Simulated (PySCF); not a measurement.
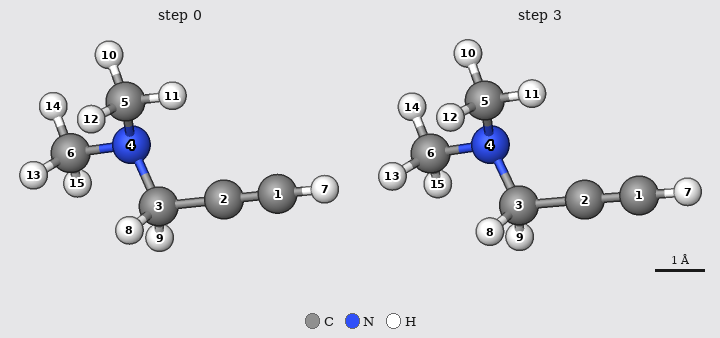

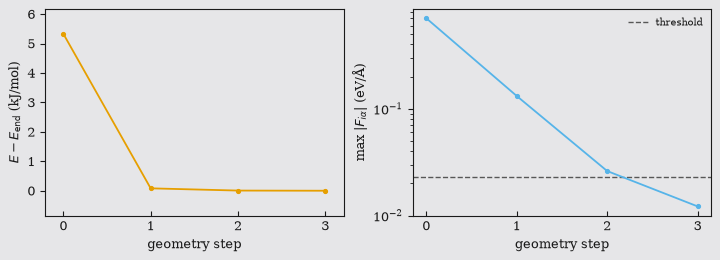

First and last geometry of a relaxation of C$_{5}$H$_{9}$N, with the history of the run. A ball-and-stick model, seen at a tilt.

The start comes from GFN2-xTB.

Theory: PySCF 2.14.0, density-fitted response routines, PBE0-D3(BJ)/def2-SVP geometry optimisation, gas phase. 

Question: Did the run converge, and what did it change?

Answer: It converged. The energy falls by 5.33 kJ/mol in 3 geometry steps. Largest force component: 0.7 eV/Å at the start, 0.012 eV/Å at the end. H7 moves most after the best rigid fit: 0.082 Å. By element the largest moves are H 0.082 Å, C 0.049 Å, N 0.030 Å. Near-neighbour distances that change, for instance: C1–H7 1.049 → 1.074 Å, C1–C2 1.196 → 1.211 Å, C5–H10 1.089 → 1.101 Å, C5–H12 1.103 → 1.114 Å. Among the angles between lasting bonds that change: H8–C3–H9 108.1° → 105.8°.

The PBE0-D3(BJ)/def2-SVP geometry optimisation behind this (15 atoms in its input) took 24 s of wall time on one thread (processor not recorded).
